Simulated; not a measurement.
# States layer by layer in three layers of tetragonal PbO

The density of states of three layers of tetragonal PbO, projected onto the atoms of each layer (LDA, 16 × 16 k-points in the plane). Symbols along the top name the layers, the dashed line is the valence edge. The brightest or darkest 1 % of values share one colour.

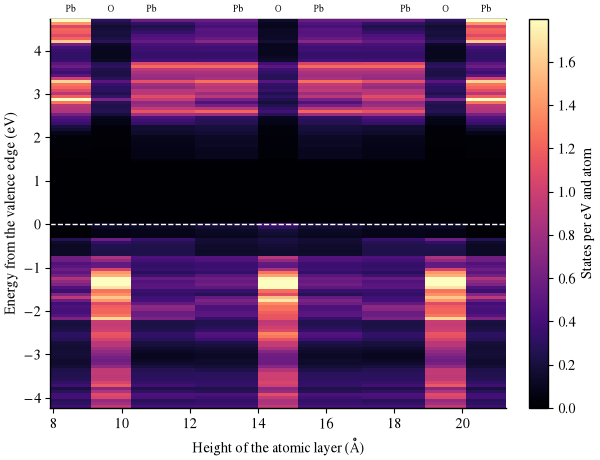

On this mesh of k-points the gap is 1.45 eV, and no layer has states in it. In the top 1 eV of the valence band the O layers at 9.7, 14.6 and 19.5 Å have the most states per atom (0.33 per eV), in the lowest 1 eV of the conduction band the Pb layers at 10.9, 13.4, 15.8 and 18.3 Å (0.16). Spin–orbit coupling is left out. The sheet is a model: the run doesn't tell whether it can be made.

Values given without a source come from calculations.

The run (SCF and DOS, LDA, PbO, 12 atoms, k-mesh 16×16×1, cutoff 420 eV) took 61 s on 4 threads of Arm Neoverse V2, shared host.
